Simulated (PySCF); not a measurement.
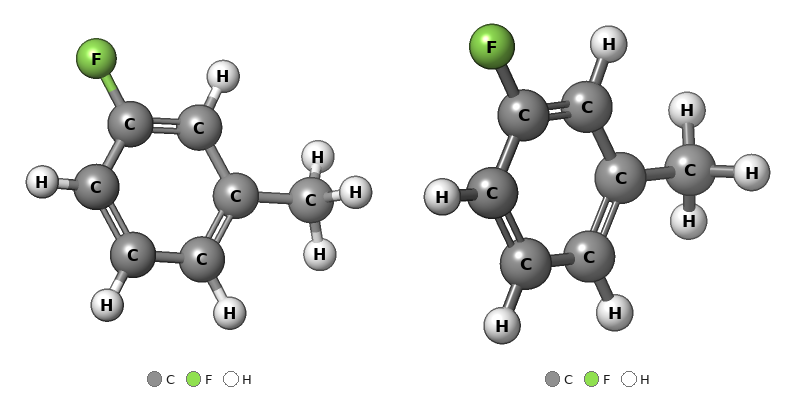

Two views of one molecule.

The geometry was computed by an optimisation with PBE0-D3(BJ)/def2-SVP. No frequency run is at hand to confirm it as a minimum.

Identify the structure.

The molecule is C7H7F. As SMILES it reads `Cc1cccc(F)c1`. Independent rings (smallest set): 1 of 6 members, 1 of them aromatic. Among its groups: C–F bond. The point group is C1. Coordination: 1 C tetrahedral; 6 C trigonal planar.

Run time: the PBE0-D3(BJ)/def2-SVP geometry optimisation behind this (15 atoms in its input) took 38 s on one thread (processor not recorded).
